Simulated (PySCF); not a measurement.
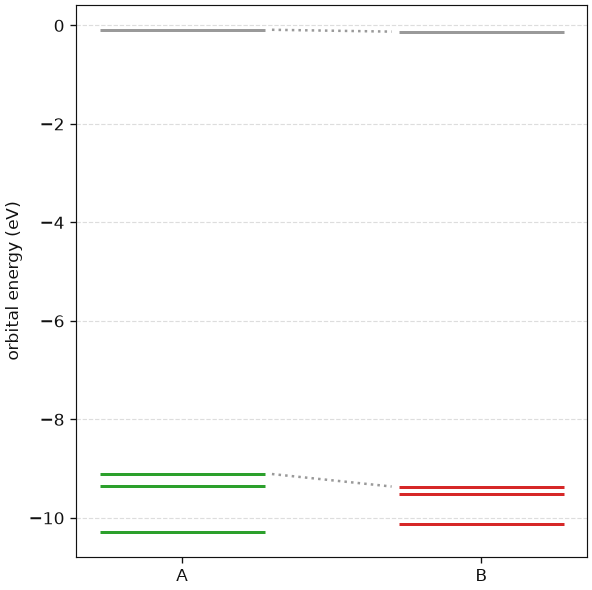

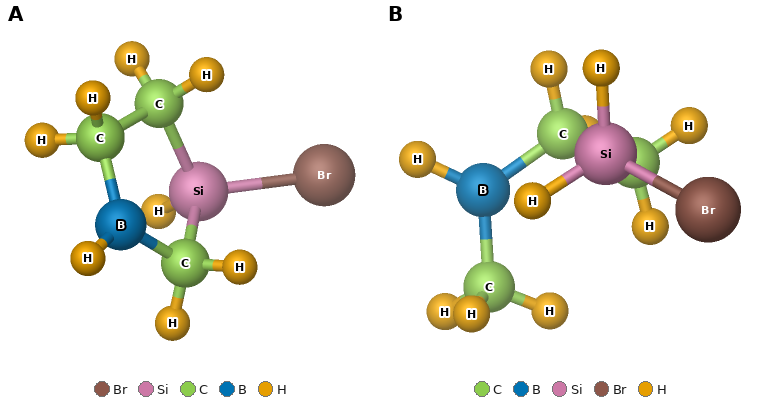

Related molecules: A is C₃H₈BBrSi, SMILES Br[Si@H]1CBCC1; B is C₃H₁₀BBrSi, SMILES CBCC[SiH2]Br. Frontier orbital energies, CAM-B3LYP/def2-SVPD with PySCF, at a GFN2-xTB geometry (no frequency check); drawn are at most three filled levels and, in grey, the LUMO with any level within 0.03 eV of it; dotted lines join the HOMOs and the LUMOs.

Q: What does the change do to the frontier levels?

A: From A to B the HOMO falls by 0.25 eV and the LUMO hardly moves, so the separation goes from 9.02 to 9.24 eV.

Caveats, for all or some of the runs: one conformer of a flexible molecule; spin-orbit coupling is left out, and with Br it can shift these levels and split any degenerate set; the tight-binding geometry is rougher than a DFT one and adds to the error.

Cost: of two timed runs behind this (TDDFT CAM-B3LYP/def2-SVPD; inputs of 14 to 16 atoms), the shorter took 81 s of wall time and the longer 99 s, on one thread of Arm Neoverse N1. The hosts were shared with other jobs.
